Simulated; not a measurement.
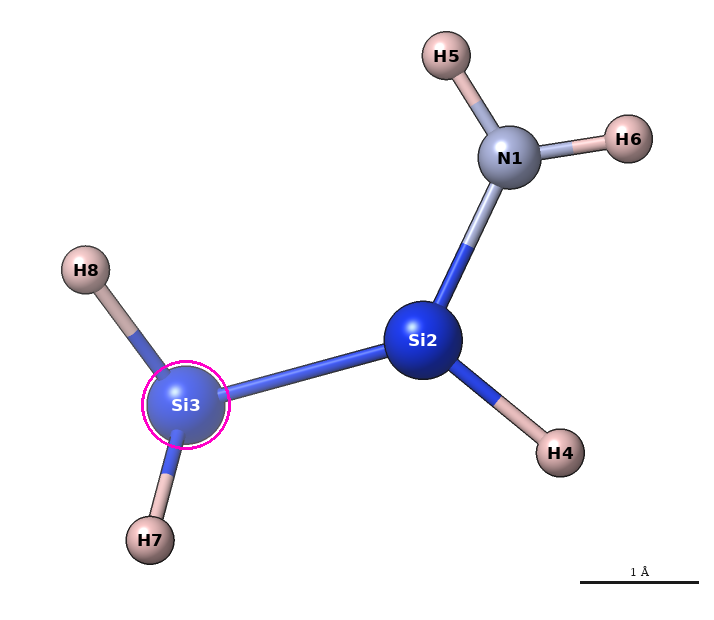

Orthographic view. Depth is shown by fading: the farther an atom, the more it takes the colour of the background. The computed structure is the end point of a PBE-D4/def2-SVP optimisation. No frequency run is at hand to confirm it as a minimum.

**Name the neighbours of the circled atom.**

The circled atom is Si3; it is bonded to Si2, H7, H8.

**Which atom is farthest from the viewer?**

Si3, 0.7 Å behind the mean position.

**Which two atoms are farthest apart in space?**

H6 and H7, 5.31 Å.

**What is the shortest path along bonds from the circled atom to H5?**

Si3–Si2–N1–H5, 3 bonds; through space the two are 3.77 Å apart.

Timing: the calculation behind this (8 atoms in its input) took 25 s of wall time on 2 threads of Arm Neoverse V1. The host was shared with other jobs. The program was a development build.
